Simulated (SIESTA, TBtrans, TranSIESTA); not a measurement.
# 1 layer of KF(001) between Na(100) leads: electron transport, first of a series, part 3 of 5

Aim: the trend of the conductance over a series that starts from 1 layer of KF(001) between Na(100) leads. The current runs along the third cell vector; the first and last atoms are layers of the leads.

SIESTA 5.4.2, TranSIESTA 5.4.2 and TBtrans 5.4.2; PBE, numerical atomic orbitals (DZP), PseudoDojo norm-conserving files converted to PSML; Green functions with half-infinite leads (the session's first sound run).

So far. Step 2 (One principal layer of the lead): SIESTA lists orbital radii in bohr. The longest on the lead's atoms, 8.81 bohr, is 4.66 Å, so two such orbitals overlap up to 9.32 Å; the nearest atoms of layers two apart are 10.91 Å apart. The projectors of the pseudopotentials let the Hamiltonian reach a little farther than the overlap. Step 3 (Self-consistent junction, 0 V, 15 atoms, case layers 1): The open region is not held to a fixed charge; it ends 0.0013 electron under neutrality, which is small.

## 4. Transmission at zero bias, 15 atoms, case layers 1

This step: PBE, numerical atomic orbitals (DZP), PseudoDojo norm-conserving files converted to PSML; open system by non-equilibrium Green functions (TBtrans 5.4.2).

T(E) comes from the Green function of the saved Hamiltonian with both leads attached, energy by energy.

Contents of TBT.fdf:

```
TS.Voltage 0 eV
%block TBT.k
  12 0 0 0.0
  0 12 0 0.0
  0 0 1 0.0
%endblock TBT.k
%block TBT.Contour.line
  from -1.02 eV to 1.02 eV
  delta 0.04 eV
  method mid-rule
%endblock TBT.Contour.line
TBT.T.Bulk true
TBT.DOS.Gf true
TBT.T.Eig 0
TBT.Elecs.Eta 0.0001 eV
%include DEV.fdf
```

Command:

```
> OMP_NUM_THREADS=1 mpirun -n 4 tbtrans TBT.fdf > s0.tbt0.out
```

Log:

```text
[set-up: chosen lines alone; mixer, timer, moment and ruler lines and repeats of a warning are left out throughout]
                           *  WELCOME TO TBtrans  *
reinit: Reading from file TBT.fdf
reinit: System Label: DEV
tbt: Number of transport k-points = 74
tbt: Electronic temperature (reference)             =  300.0000 K
tbt: No applied bias
tbt:           >> Electrodes <<
tbt: >> Left
tbt:   Chemical shift                               =    0.000000 eV
tbt:   Electronic temperature                       =  300.000000 K
tbt:   Electrode self-energy imaginary Eta          =  0.1000E-03 eV
tbt: >> Right
tbt:   Chemical shift                               =    0.000000 eV
tbt:   Electronic temperature                       =  300.000000 K
tbt:   Electrode self-energy imaginary Eta          =  0.1000E-03 eV
ts:              >> TBtrans contour <<
 Left principal cell is perfect!
 Right principal cell is perfect!
Region (7): [A]-device
  [ 5 -- 11 ]
  [ 1 -- 4 ]
  [ 5 -- 9 ]
  [ 12 -- 15 ]
  [ 8 -- 11 ]
Region (2): [TRI] device region
tbt: [memory] sum of electrode and sparse: 1.352 MB
tbt: Estimated file size of DEV.TBT.nc: 2.050 MB
[...]
Currents (ensure entire Fermi function window):
Left -> Right, V [V] / I [A]:  0.00000     V /  0.00000     A
Left -> Right, V [V] / P [W]:  0.00000     V /  0.00000     W
```

Wall time 6.6 s (4 MPI ranks of Arm Neoverse V2, shared host); peak memory 0.17 GiB.

Numbers from this step:

```yaml
transmission_at_the_fermi_level: 0.1402
open_channels_of_the_lead: 1.229
conductance: 0.1402 G₀
conductance_per_area: 6.16e13 S/m²
thermopower: -3.104 μV/K
```

One spin. Table of transmission by energy, zero at the Fermi level:

| energy (eV) | transmission |
| --- | --- |
| -1.000 | 0.0914 |
| -0.880 | 0.0966 |
| -0.760 | 0.102 |
| -0.640 | 0.108 |
| -0.520 | 0.113 |
| -0.400 | 0.119 |
| -0.280 | 0.125 |
| -0.160 | 0.131 |
| -0.040 | 0.138 |
| 0.000 | 0.140 |
| 0.040 | 0.143 |
| 0.160 | 0.150 |
| 0.280 | 0.158 |
| 0.400 | 0.168 |
| 0.520 | 0.179 |
| 0.640 | 0.194 |
| 0.760 | 0.213 |
| 0.840 | 0.224 |
| 0.880 | 0.222 |
| 1.000 | 0.212 |

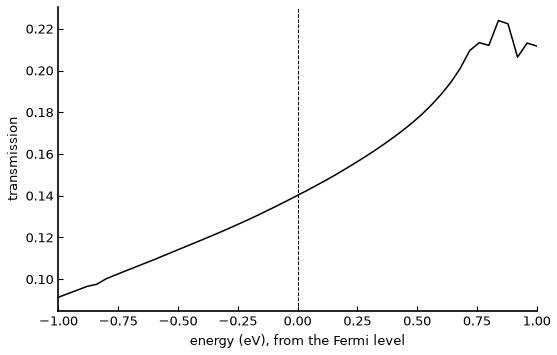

Transmission, plotted against energy.

At the mean Fermi level; k in fractions of b1, b2. Transmission by k, the first 40 of 74 rows:

```
      k1       k2    weight        t
 -0.4167        0   0.01389  0.09591
 -0.3333        0   0.01389    0.143
   -0.25        0   0.01389   0.2239
 -0.1667        0   0.01389   0.3141
-0.08333        0   0.01389    0.382
       0        0  0.006944   0.4025
     0.5        0  0.006944  0.08702
 -0.4167  0.08333   0.01389  0.09562
 -0.3333  0.08333   0.01389   0.1422
   -0.25  0.08333   0.01389   0.2199
 -0.1667  0.08333   0.01389   0.3054
-0.08333  0.08333   0.01389   0.3666
       0  0.08333   0.01389    0.382
 0.08333  0.08333   0.01389   0.3666
  0.1667  0.08333   0.01389   0.3054
    0.25  0.08333   0.01389   0.2199
  0.3333  0.08333   0.01389   0.1422
  0.4167  0.08333   0.01389  0.09562
     0.5  0.08333   0.01389  0.08745
 -0.4167   0.1667   0.01389  0.08156
 -0.3333   0.1667   0.01389   0.1283
   -0.25   0.1667   0.01389   0.1928
 -0.1667   0.1667   0.01389   0.2605
-0.08333   0.1667   0.01389   0.3054
       0   0.1667   0.01389   0.3141
 0.08333   0.1667   0.01389   0.3054
  0.1667   0.1667   0.01389   0.2605
    0.25   0.1667   0.01389   0.1928
  0.3333   0.1667   0.01389   0.1283
  0.4167   0.1667   0.01389  0.08156
     0.5   0.1667   0.01389  0.07252
 -0.4167     0.25   0.01389  0.05486
 -0.3333     0.25   0.01389  0.09886
   -0.25     0.25   0.01389   0.1478
 -0.1667     0.25   0.01389   0.1928
-0.08333     0.25   0.01389   0.2199
       0     0.25   0.01389   0.2239
 0.08333     0.25   0.01389   0.2199
  0.1667     0.25   0.01389   0.1928
    0.25     0.25   0.01389   0.1478
```

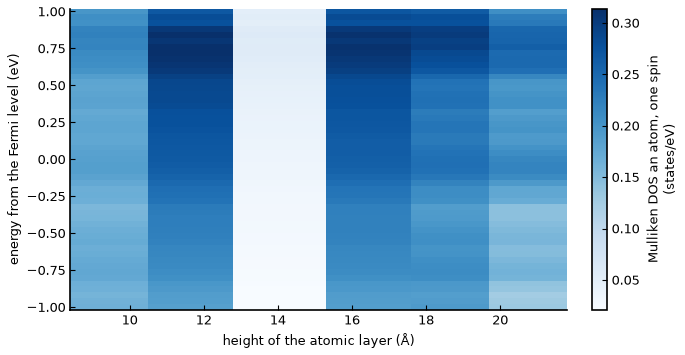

Mulliken DOS an atom, one spin over height of the atomic layer and energy from the Fermi level.

One spin. Open channels of the lead against energy, zero at the Fermi level:

```
energy (eV)  open channels of the lead
     -1.000                      0.840
     -0.880                      0.895
     -0.760                      0.951
     -0.640                      0.951
     -0.520                       1.01
     -0.400                       1.01
     -0.280                       1.12
     -0.160                       1.17
     -0.040                       1.23
      0.000                       1.23
      0.040                       1.23
      0.160                       1.28
      0.280                       1.28
      0.400                       1.34
      0.520                       1.37
      0.640                       1.48
      0.760                       1.52
      0.880                       1.44
      1.000                       1.27
```

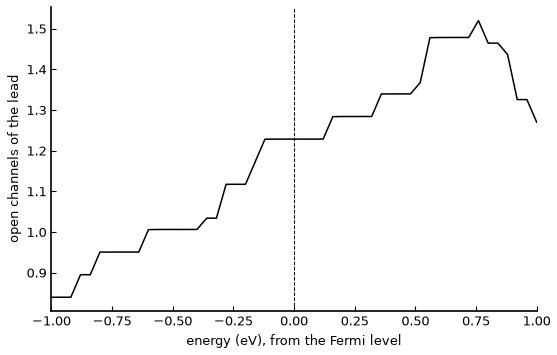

Open channels of the lead, plotted against energy.

One spin; device region. Density of states, device against energy, zero at the Fermi level; read off at these points:

```csv
energy (eV),"density of states, device (states/eV)"
-1.00,0.906
-0.80,1.00
-0.60,1.00
-0.40,1.00
-0.20,1.10
0.00,1.24
0.20,1.24
0.40,1.28
0.60,1.41
0.80,1.49
0.84,1.52
1.00,1.31
```

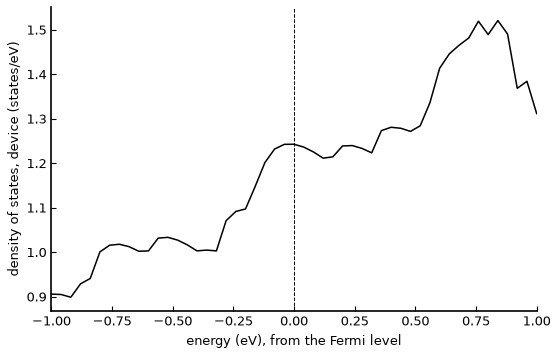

Density of states, device, plotted against energy.

The conductance is 0.140 G0. The thermopower is negative, since T(E) rises through the Fermi level. By hand: With G0 = 2e²/h = 77.48 µS, G = 0.140 × 77.48 µS = 10.9 µS, a resistance of 92.0 kΩ a cell. Mott's formula S = −(π²k²T/3e) d ln T/dE has the factor 7.33 µV/K × eV at 300 K; T(−0.05 eV) = 0.1373 and T(+0.05 eV) = 0.1432 give a slope of 0.423 per eV and S ≈ -3.10 µV/K, against -3.10 from the full integral. Per area that is a resistance of 0.0162 Ω µm², or 14.4 fΩ m² once the contact resistance of the lead's 1.229 channels (thermal mean) is taken off.

## 5. Self-consistent junction, 0 V, 16 atoms, case layers 2

This step: PBE, numerical atomic orbitals (DZP), PseudoDojo norm-conserving files converted to PSML; open system by non-equilibrium Green functions (TranSIESTA 5.4.2).

System of this step: 2 layers of KF(001) between Na(100) leads. The cell holds 16 atoms: 12 Na, 2 F and 2 K. Its edges and angles: a = 4.200 Å, b = 4.200 Å, c = 30.700 Å, α = 90.0°, β = 90.0°, γ = 90.0°. Regions: left electrode layer, 4 atoms (4 Na); scattering region, 8 atoms (4 Na, 2 F and 2 K); right electrode layer, 4 atoms (4 Na). The structure's axis is c.

Changed here: layers 2.

Contents of DEV.fdf:

```
SystemLabel DEV
NumberOfAtoms 16
NumberOfSpecies 3
%block ChemicalSpeciesLabel
  1 11 Na
  2 9 F
  3 19 K
%endblock ChemicalSpeciesLabel
LatticeConstant 1.0 Ang
%block LatticeVectors
  4.200000 0.000000 0.000000
  0.000000 4.200000 0.000000
  0.000000 0.000000 30.700000
%endblock LatticeVectors
AtomicCoordinatesFormat Ang
%block AtomicCoordinatesAndAtomicSpecies
  0.000000 0.000000 1.050000 1
  2.100000 2.100000 3.150000 1
  0.000000 0.000000 5.250000 1
  2.100000 2.100000 7.350000 1
  0.000000 0.000000 9.450000 1
  2.100000 2.100000 11.550000 1
  2.100000 2.100000 14.050000 2
  0.000000 0.000000 14.050000 3
  0.000000 0.000000 16.650000 2
  2.100000 2.100000 16.650000 3
  0.000000 0.000000 19.150000 1
  2.100000 2.100000 21.250000 1
  0.000000 0.000000 23.350000 1
  2.100000 2.100000 25.450000 1
  0.000000 0.000000 27.550000 1
  2.100000 2.100000 29.650000 1
%endblock AtomicCoordinatesAndAtomicSpecies
XC.Functional GGA
XC.Authors PBE
PAO.BasisSize DZP
PAO.EnergyShift 0.01 Ry
PAO.SplitNorm 0.15
Mesh.Cutoff 300 Ry
ElectronicTemperature 300 K
Spin non-polarized
MaxSCFIterations 200
SCF.MustConverge true
SCF.DM.Tolerance 0.002
SCF.H.Tolerance 0.03 eV
TS.SCF.DM.Tolerance 0.0001
TS.SCF.H.Tolerance 2.205e-04 Ry
SCF.Mixer.Method Pulay
SCF.Mixer.Weight 0.05
SCF.Mixer.History 10
WriteMullikenPop 1
%block kgrid.MonkhorstPack
  6 0 0 0.0
  0 6 0 0.0
  0 0 2 0.0
%endblock kgrid.MonkhorstPack
%block TS.Elecs
  Left
  Right
%endblock TS.Elecs
%block TS.Elec.Left
  HS ELEC.TSHS
  DM-init bulk
  chemical-potential Left
  semi-inf-direction -A3
  electrode-position 1
  bulk true
  Eta 0.0001 eV
  Out-of-core true
  tbt.Out-of-core false
%endblock TS.Elec.Left
%block TS.Elec.Right
  HS ELEC.TSHS
  DM-init bulk
  chemical-potential Right
  semi-inf-direction +A3
  electrode-position end -1
  bulk true
  Eta 0.0001 eV
  Out-of-core true
  tbt.Out-of-core false
%endblock TS.Elec.Right
%block TS.ChemPots
  Left
  Right
%endblock TS.ChemPots
%block TS.ChemPot.Left
  mu V/2
  contour.eq
    begin
      C-Left
      T-Left
    end
%endblock TS.ChemPot.Left
%block TS.Contour.C-Left
  part circle
  from -80.0 eV + V/2 to -10 kT + V/2
  points 40
  method g-legendre
%endblock TS.Contour.C-Left
%block TS.Contour.T-Left
  part tail
  from prev to inf
  points 10
  method g-fermi
%endblock TS.Contour.T-Left
%block TS.ChemPot.Right
  mu -V/2
  contour.eq
    begin
      C-Right
      T-Right
    end
%endblock TS.ChemPot.Right
%block TS.Contour.C-Right
  part circle
  from -80.0 eV - V/2 to -10 kT - V/2
  points 40
  method g-legendre
%endblock TS.Contour.C-Right
%block TS.Contour.T-Right
  part tail
  from prev to inf
  points 10
  method g-fermi
%endblock TS.Contour.T-Right
TS.Elecs.Neglect.Principal true
TS.Contours.Eq.Pole 2.5 eV
%block TS.Contours.nEq
  neq
%endblock TS.Contours.nEq
%block TS.Contour.nEq.neq
  part line
  from -|V|/2 - 5 kT to |V|/2 + 5 kT
  delta 0.02 eV
  method mid-rule
%endblock TS.Contour.nEq.neq
Diag.ParallelOverK true
SaveElectrostaticPotential true
DM.UseSaveDM true
SolutionMethod transiesta
TS.Voltage 0 eV
TS.SCF.dQ.Converge false
TS.Contours.nEq.Eta 0.005 eV
```

Command:

```
> OMP_NUM_THREADS=1 mpirun -n 4 siesta DEV.fdf > s1.scf0.out
```

Log:

```text
[...]
initatomlists: Number of atoms, orbitals, and projectors:     16   152   158
siesta: k-grid: Number of k-points = 46
ts: Voltage                                         =    0.0000 Volts
Attempting to read DM, EDM from TSDE file... Failed...
Attempting to read DM from file... Failed...
InitMesh: MESH = 48 x 48 x 320 = 737280
[...]
iscf     Eharris(eV)        E_KS(eV)     FreeEng(eV)     dDmax    Ef(eV) dHmax(eV)
[...]
ts-scf:   34   -20732.031614   -20732.041252   -20732.041252  0.000169 -3.249238  0.008633
[...]
ts-scf:   36   -20732.062808   -20732.053132   -20732.053132  0.000147 -3.249238  0.006100
ts-q:    67.924    35.781     0.152    35.781     0.152  0.894E-02
ts-scf:   37   -20732.041804   -20732.047468   -20732.047468  0.000081 -3.249238  0.001279
[...]
SCF Convergence by DM+H criterion
max |DM_out - DM_in|         :     0.0000811963
max |H_out - H_in|      (eV) :     0.0012790051
     Q(TS) - Q(dev)          :     0.0089372915
SCF cycle converged after 37 iterations
Total charge                  [Q]  :    140.00894
Excess charge                [dQ]  :  8.93729E-03
siesta:         Total =  -17899.010353
siesta:         Fermi =      -3.249238
Job completed
```

Wall time 55 s (4 MPI ranks); peak memory 1 GiB.

The potential energy less E_F, planar mean oscillates, so the rows of the table below give means over windows of 2.11 Å about each position, cut where the curve ends. Its maxima inside the range that stand out by 2 % of the span (Å: eV): 2.1: 0.684, 4.2: 0.703, 6.3: 0.729, 8.3: 0.637, 10.5: 0.821, 12.8: 0.509, 15.3: 0.344, 17.9: 0.509, 20.2: 0.822, 22.3: 0.640, 24.4: 0.730, 26.5: 0.704, 28.6: 0.685. Its minima: 1.1: -3.11, 3.2: -3.09, 5.3: -3.06, 7.4: -3.06, 9.4: -3.00, 11.6: -3.32, 14.0: -14.4, 16.7: -14.4, 19.2: -3.32, 21.3: -3.00, 23.3: -3.06, 25.4: -3.06, 27.5: -3.09, 29.6: -3.11.

Electrostatic, planar mean. Potential energy less E_F, planar mean against z; means over each step:

| z (Å) | potential energy less E_F, planar mean (eV) |
| --- | --- |
| 1.05 | -0.769 |
| 3.17 | -0.760 |
| 5.28 | -0.725 |
| 7.39 | -0.756 |
| 9.50 | -0.701 |
| 11.61 | -0.964 |
| 13.72 | -5.19 |
| 15.83 | -4.12 |
| 17.94 | -1.43 |
| 20.05 | -0.755 |
| 22.16 | -0.785 |
| 24.27 | -0.740 |
| 26.38 | -0.760 |
| 28.49 | -0.782 |
| 30.60 | -1.13 |

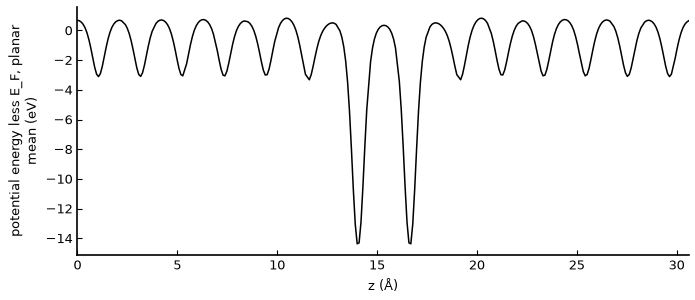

Potential energy less E_F, planar mean, plotted against z.

The open region is not held to a fixed charge; it ends 0.0089 electron over neutrality, which is small.

## 6. Transmission at zero bias, 16 atoms, case layers 2

This step: PBE, numerical atomic orbitals (DZP), PseudoDojo norm-conserving files converted to PSML; open system by non-equilibrium Green functions (TBtrans 5.4.2).

TBT.fdf is that of step 4.

Command:

```
> OMP_NUM_THREADS=1 mpirun -n 4 tbtrans TBT.fdf > s1.tbt0.out
```

Log:

```text
[set-up: chosen lines alone; mixer, timer, moment and ruler lines and repeats of a warning are left out throughout]
                           *  WELCOME TO TBtrans  *
reinit: Reading from file TBT.fdf
reinit: System Label: DEV
tbt: Number of transport k-points = 74
tbt: Electronic temperature (reference)             =  300.0000 K
tbt: No applied bias
tbt:           >> Electrodes <<
tbt: >> Left
tbt:   Chemical shift                               =    0.000000 eV
tbt:   Electronic temperature                       =  300.000000 K
[...]
tbt:   Chemical shift                               =    0.000000 eV
tbt:   Electronic temperature                       =  300.000000 K
tbt:   Electrode self-energy imaginary Eta          =  0.1000E-03 eV
ts:              >> TBtrans contour <<
 Left principal cell is perfect!
 Right principal cell is perfect!
Region (8): [A]-device
  [ 5 -- 12 ]
  [ 1 -- 4 ]
  [ 13 -- 16 ]
  [ 8 -- 12 ]
Region (2): [TRI] device region
tbt: [memory] sum of electrode and sparse: 1.511 MB
tbt: Estimated file size of DEV.TBT.nc: 2.237 MB
[...]
Currents (ensure entire Fermi function window):
Left -> Right, V [V] / I [A]:  0.00000     V /  0.00000     A
Left -> Right, V [V] / P [W]:  0.00000     V /  0.00000     W
```

Run time: 6.8 s. Hardware: 4 MPI ranks; peak memory 0.18 GiB.

One spin. The transmission by energy, zero at the Fermi level:

```csv
energy (eV),transmission
-1.000,0.00918
-0.800,0.0109
-0.600,0.0130
-0.400,0.0156
-0.200,0.0189
0.000,0.0232
0.200,0.0290
0.400,0.0368
0.600,0.0475
0.800,0.0619
1.000,0.0801
```

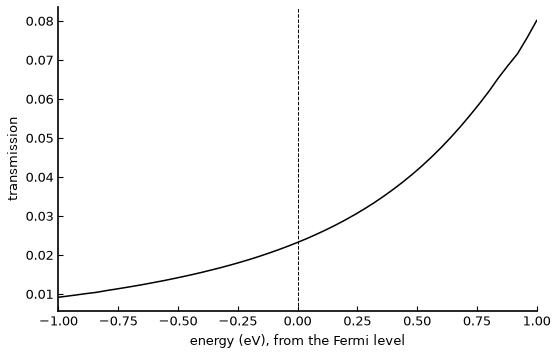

Transmission against energy.

The conductance is 0.0233 G0, 0.17 times that of the case layers 1. The thermopower is negative, since T(E) rises through the Fermi level. Per area that is a resistance of 0.0978 Ω µm².

## 7. Self-consistent junction, 0 V, 19 atoms, case layers 3

This step: PBE, numerical atomic orbitals (DZP), PseudoDojo norm-conserving files converted to PSML; open system by non-equilibrium Green functions (TranSIESTA 5.4.2).

System of this step: 3 layers of KF(001) between Na(100) leads. The cell holds 19 atoms: 13 Na, 3 F and 3 K. Cell: a = 4.200 Å, b = 4.200 Å, c = 35.400 Å, α = 90.0°, β = 90.0°, γ = 90.0°. Regions: left electrode layer, 4 atoms (4 Na); scattering region, 11 atoms (5 Na, 3 F and 3 K); right electrode layer, 4 atoms (4 Na). The structure's axis is c.

Changed here: layers 3.

DEV.fdf, as its differences from that of step 5:

```diff
@@ -1,3 +1,3 @@
 SystemLabel DEV
-NumberOfAtoms 16
+NumberOfAtoms 19
 NumberOfSpecies 3
@@ -12,3 +12,3 @@
   0.000000 4.200000 0.000000
-  0.000000 0.000000 30.700000
+  0.000000 0.000000 35.400000
 %endblock LatticeVectors
@@ -26,8 +26,11 @@
   2.100000 2.100000 16.650000 3
-  0.000000 0.000000 19.150000 1
-  2.100000 2.100000 21.250000 1
-  0.000000 0.000000 23.350000 1
-  2.100000 2.100000 25.450000 1
-  0.000000 0.000000 27.550000 1
-  2.100000 2.100000 29.650000 1
+  2.100000 2.100000 19.250000 2
+  0.000000 0.000000 19.250000 3
+  2.100000 2.100000 21.750000 1
+  0.000000 0.000000 23.850000 1
+  2.100000 2.100000 25.950000 1
+  0.000000 0.000000 28.050000 1
+  2.100000 2.100000 30.150000 1
+  0.000000 0.000000 32.250000 1
+  2.100000 2.100000 34.350000 1
 %endblock AtomicCoordinatesAndAtomicSpecies
```

Command:

```
> OMP_NUM_THREADS=1 mpirun -n 4 siesta DEV.fdf > s2.scf0.out
```

Log:

```text
[...]
initatomlists: Number of atoms, orbitals, and projectors:     19   183   197
siesta: k-grid: Number of k-points = 46
ts: Voltage                                         =    0.0000 Volts
Attempting to read DM, EDM from TSDE file... Failed...
Attempting to read DM from file... Failed...
InitMesh: MESH = 48 x 48 x 384 = 884736
[...]
iscf     Eharris(eV)        E_KS(eV)     FreeEng(eV)     dDmax    Ef(eV) dHmax(eV)
[...]
ts-scf:   21   -23465.235254   -23465.249349   -23465.249349  0.000374 -3.307943  0.003438
[...]
ts-scf:   23   -23465.252536   -23465.249020   -23465.249020  0.000252 -3.307943  0.002914
ts-q:    92.842    35.781     0.147    35.781     0.228 -0.224E-02
ts-scf:   24   -23465.252206   -23465.250612   -23465.250612  0.000056 -3.307943  0.001999
[...]
SCF Convergence by DM+H criterion
max |DM_out - DM_in|         :     0.0000555919
max |H_out - H_in|      (eV) :     0.0019991358
     Q(TS) - Q(dev)          :    -0.0022413247
SCF cycle converged after 24 iterations
Total charge                  [Q]  :    164.99776
Excess charge                [dQ]  : -2.24132E-03
siesta:         Total =  -20632.213497
siesta:         Fermi =      -3.307943
Job completed
```

Elapsed: 55 s, on 4 MPI ranks; peak memory 1.1 GiB.

The potential energy less E_F, planar mean oscillates, so the rows of the table below give means over windows of 2.12 Å about each position, cut where the curve ends. Its first 14 maxima inside the range that stand out by 2 % of the span (Å: eV): 2.1: 0.740, 4.2: 0.737, 6.3: 0.736, 8.4: 0.643, 10.5: 0.823, 12.7: 0.502, 15.4: 0.357, 18.0: 0.359, 20.6: 0.504, 22.8: 0.823, 24.9: 0.685, 27.0: 0.712, 29.1: 0.702, 31.2: 0.715. Its first 14 minima: 1.1: -2.99, 3.2: -2.93, 5.2: -2.89, 7.3: -2.99, 9.4: -3.00, 11.6: -3.31, 14.0: -14.4, 16.7: -14.5, 19.3: -14.5, 21.8: -3.37, 23.9: -3.00, 25.9: -3.03, 28.0: -3.08, 30.1: -3.08.

Electrostatic, planar mean. The potential energy less E_F, planar mean by z; means over each step:

```
z (Å)  potential energy less E_F, planar mean (eV)
 1.06                                       -0.703
 3.18                                       -0.700
 5.30                                       -0.701
 7.42                                       -0.747
 9.54                                       -0.685
11.66                                       -0.971
13.78                                        -5.19
15.90                                        -4.42
18.02                                        -2.43
20.14                                        -3.58
22.26                                       -0.836
24.38                                       -0.713
26.50                                       -0.739
28.62                                       -0.746
30.74                                       -0.740
32.86                                       -0.728
34.98                                        -1.25
```

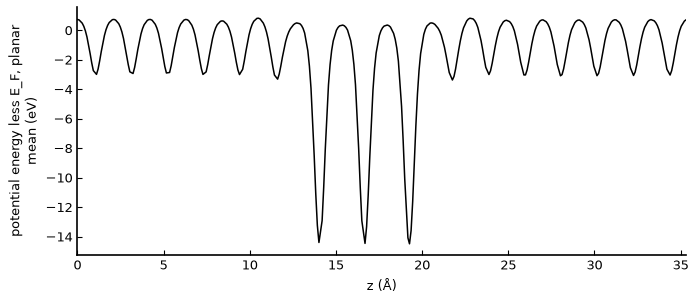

Potential energy less E_F, planar mean against z.

The open region is not held to a fixed charge; it ends 0.0022 electron under neutrality, which is small.

(Part 3 of 5 ends here.)

[Logs are printed without paths, hosts, clocks, repeated set-up lines and the standing remarks that a program may print on its own settings, such as how far it seeks lower states.]

[Hosts, paths, dates, database ids (printed as entryN), source tags and the programs' standing remarks are cut or masked in the printed files.]

[The hand estimate by Mott's formula is printed only where it lies within 25 % of the full integral.]
